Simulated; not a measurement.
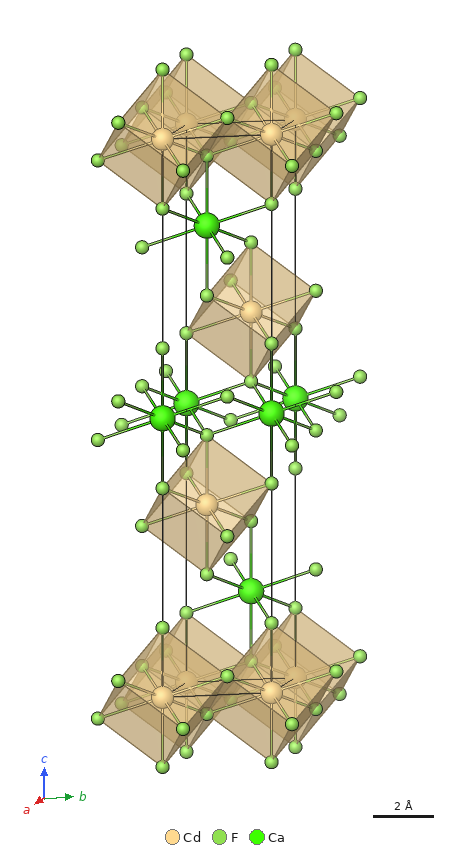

The figure gives a polyhedral picture of the atoms, viewed slightly off an axis. The conventional unit cell is outlined; an atom on or near a face, edge or corner is repeated at each equivalent position. A few atoms beyond the faces are included.

CaCdF₄, space group R-3m (No. 166), a = 3.824 Å, b = 3.824 Å, c = 18.799 Å, α = 90.00°, β = 90.00°, γ = 120.00°. The starting point was a structure type filled with these elements by a generator (whether the compound takes this form wasn't checked). Earlier steps of the study, as a rule a relaxation of our own, may have changed the cell and positions, so they can lie some per cent off the listed ones. It was run through an electronic-structure code as a DFT input.

This one geometry was computed with an electronic-structure code (DFT, plane waves, PAW) at five levels of theory: PBE, PBE with spin-orbit coupling, HSE06, r2SCAN and PBE0. It was relaxed beforehand with r2SCAN.

Q: Which level gives the highest pressure at this volume, and what does that say about its equilibrium volume?

A: Highest: PBE (4.4 GPa) and PBE with spin-orbit coupling (4.4 GPa), which points to the largest equilibrium volume. Lowest, with the smallest volume: r2SCAN (0.0 GPa). Levels within 0.5 GPa of each other can't be told apart.

Q: How does the band gap change with the level of theory?

A: PBE with spin-orbit coupling: a gap of 4.48 eV, indirect; PBE: a gap of 4.49 eV, indirect; r2SCAN: a gap of 5.17 eV, indirect; HSE06: a gap of 6.59 eV, indirect; PBE0: a gap of 7.36 eV, indirect.

Q: Collect the results in a table.

A:
| level | cutoff (eV) | k-mesh of the run's cell | gap (eV) | pressure (GPa) |
| --- | --- | --- | --- | --- |
| PBE | 420 | 8×8×8 | 4.49 | 4.4 |
| PBE with spin-orbit coupling | 420 | 8×8×8 | 4.48 | 4.4 |
| HSE06 | 420 | 4×4×4 | 6.59 | 1.6 |
| r2SCAN | 500 | 8×8×8 | 5.17 | 0.0 |
| PBE0 | 420 | 4×4×4 | 7.36 | 1.3 |

Gaps are taken on the k-mesh, the band path or extra points of each run.

Time and hardware: 5 timed runs behind this (inputs of 6 atoms) took 4.4 to 57 s of wall time each (median 30 s), on 4 threads of Arm Neoverse V1. For example: PBE band structure, 4.4 s; r2SCAN single point, 7.2 s; HSE06 single point, 51 s; PBE0 single point, 57 s. Launch command: `dft run input.yaml --threads 4 --pin off --max-ram 6451MiB --backend cpu --events-out ev --progress --plain --runs-dir out`. This isn't a like-for-like benchmark. The hosts were shared, so the times are rough. The program was a development build.
